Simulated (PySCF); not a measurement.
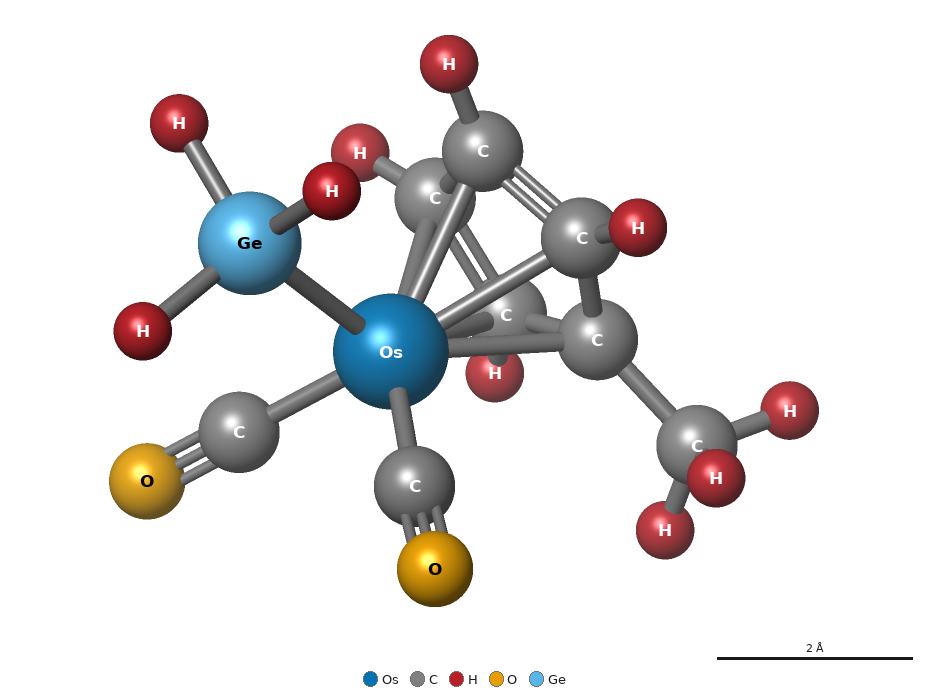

(Drawn from a calculation with PySCF.)

Rendered structure (ball-and-stick style).

Charge 0, singlet.

**Which formula does it have?**

C₈H₁₀GeO₂Os, 22 atoms: 8 carbon, 10 hydrogen, 1 germanium, 2 oxygen and 1 osmium.

**Count the bonded pairs by element.**

7 C–Os, 7 C–H, 6 C–C, 3 Ge–H, 2 C–O, 1 Ge–Os.

Time and hardware: the PBE0-D3(BJ)/def2-SVP geometry optimisation behind this (22 atoms in its input) took 13 min (wall time) on 2 threads of Intel Xeon 6975P-C, with a peak memory of 2 GiB. The host was shared, so the time is rough.
